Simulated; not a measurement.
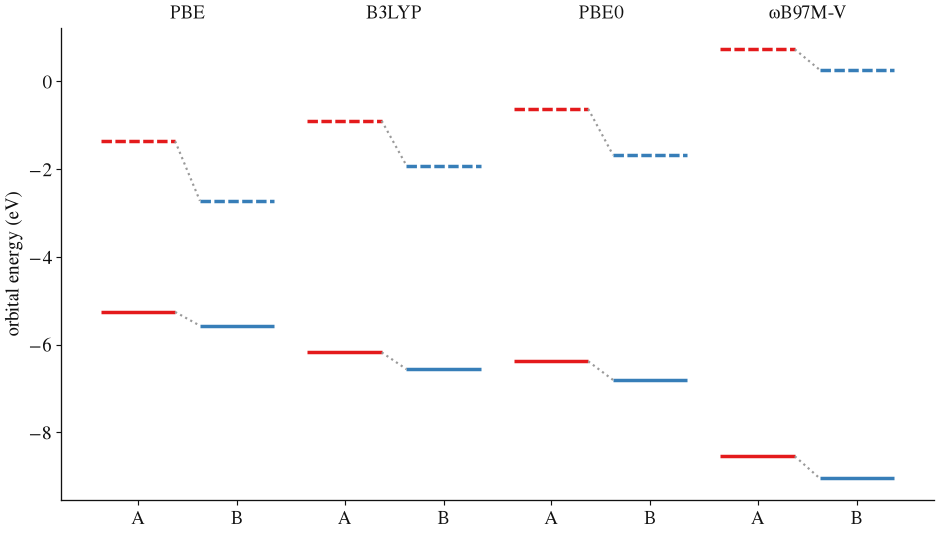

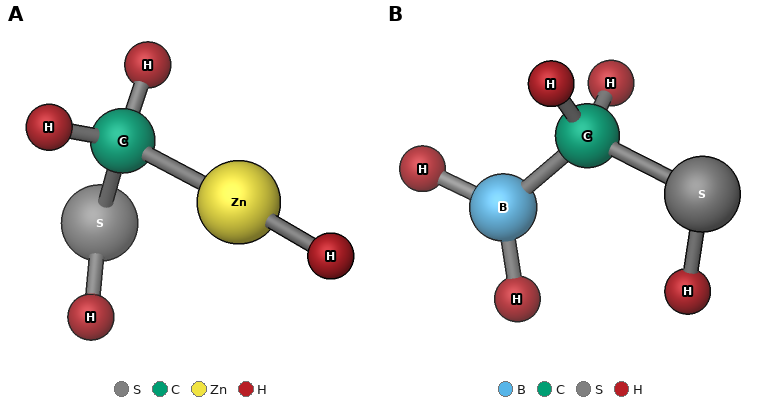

One change: A, CH₄SZn (SMILES S[CH2][ZnH]), becomes B, CH₅BS (SMILES BCS). ZnH on C is replaced by BH₂. HOMO (solid) and LUMO (dashed) computed in def2-TZVPP at PBE0-D4/def2-TZVP geometries, both minima by their frequencies, gas phase. Empty levels above zero depend strongly on the basis.

### What does the change do to HOMO and LUMO?

PBE: the HOMO falls by 0.31 eV, the LUMO falls by 1.36 eV, and the separation goes from 3.89 to 2.85 eV. B3LYP: the HOMO falls by 0.38 eV, the LUMO falls by 1.02 eV, and the separation goes from 5.28 to 4.64 eV. PBE0: the HOMO falls by 0.42 eV, the LUMO falls by 1.05 eV, and the separation goes from 5.75 to 5.13 eV. ωB97M-V: the HOMO falls by 0.50 eV, the LUMO falls by 0.47 eV, and the separation goes from 9.28 to 9.31 eV.

### Do the functionals agree on the effect?

They agree on the direction for both levels; the HOMO shift lies between −0.50 and −0.31 eV and the LUMO shift between −1.36 and −0.47 eV, while the separations themselves differ by up to 6.5 eV between functionals.
